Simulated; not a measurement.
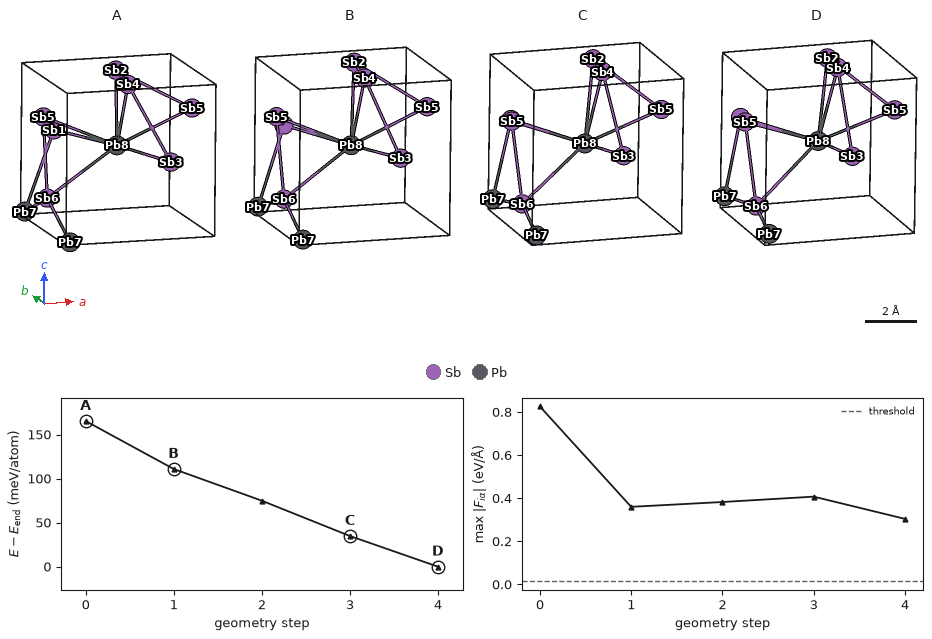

Frames of a relaxation of a crystal of Sb3Pb (a generated structure, set up in P1) (coarse preliminary run), marked on the history of the run. Style: ball-and-stick. Shown: the cell of the calculation, from a free direction.

Computed with DFT PBE, scalar-relativistic, plane waves, PAW. Set-up: plane-wave cutoff 420 eV; k-point mesh 4 × 4 × 4; occupations gaussian; smearing width 0.1 eV; no spin polarisation; cell and atoms relaxed; force threshold 0.015 eV/Å; at most 120 steps.

### What happens along the run?

The run was cut off at its time limit before the relaxation converged, so the last structure is only a point on the way. The energy falls by 165 meV per atom in 4 geometry steps. Largest force component: 0.83 eV/Å at the start, 0.3 eV/Å at the end. Pressure: 2.06 GPa at the start and 1.16 GPa at the end. The atom that moves furthest relative to the cell is Sb3 (0.74 Å along [−2 1 0]). Largest moves by element: Sb 0.74 Å, Pb 0.34 Å. Cell: a 6.162 → 6.223 Å (+1.0 %), b 6.131 → 6.337 Å (+3.4 %), c 6.154 → 6.244 Å (+1.5 %), α 89.6° → 85.3°, β 89.5° → 87.5°, γ 90.5° → 88.7°. Volume +5.5 %. Some distances before and after: Sb3–Sb4 3.782 → 2.924 Å, Sb4–Pb8 3.229 → 4.019 Å, Sb5–Pb7 3.572 → 4.243 Å, Sb1–Pb8 3.629 → 4.244 Å. Bond angles that change, for instance: Pb8–Sb3–Pb8 133.9° → 160.8°, Sb3–Pb8–Sb3 133.9° → 160.8°, Pb7–Sb6–Pb7 137.4° → 161.6°. The space group stays P1 (No. 1). Cost: 6.8 min on 1 thread of Arm Neoverse V1, with other jobs on the host, peak memory 0.69 GiB. From step 0 to 1: Sb3 moves most (0.20 Å), volume +5.4 %, energy −54.5 meV per atom. From step 1 to 3: Sb3 moves most (0.39 Å), volume −0.5 %, energy −76.1 meV per atom. From step 3 to 4: Sb atoms move most (0.19 Å), volume +0.6 %, energy −34.8 meV per atom.
